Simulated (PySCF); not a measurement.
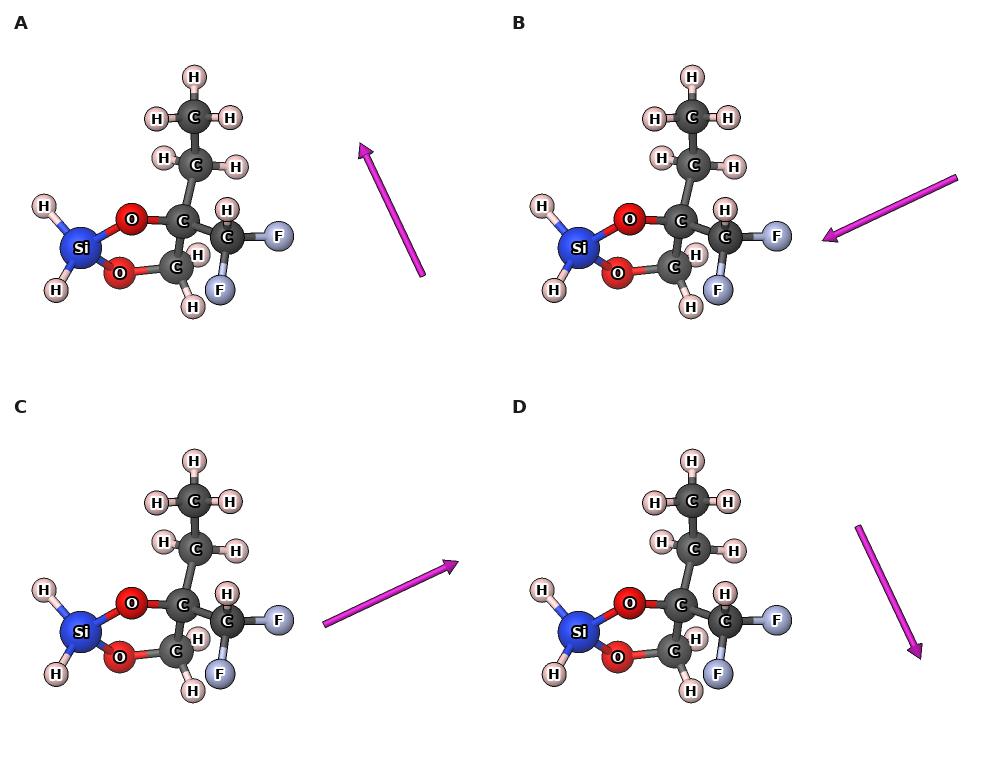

The same molecule four times, each with an arrow. The computed structure is the end point of a GFN2-xTB optimisation. No frequency run is at hand to confirm it as a minimum. Level of theory: PBE0/pcSseg-1, gas phase (PySCF 2.14.0).

### Which arrow points along the dipole moment, from the negative to the positive end?

A. The dipole moment is 1.78 D.

The geometry is semi-empirical. Around Si such bond lengths and angles can be off by a tenth of an ångström or more and by several degrees, and values that hang on the shape move with them.

Time and hardware: the PBE0/pcSseg-1 NMR shielding run behind this (20 atoms in its input) needed 2.2 min of wall time on one thread of Intel Xeon at 2.5 GHz, with a peak memory of 1.1 GiB. The host was shared with other jobs.
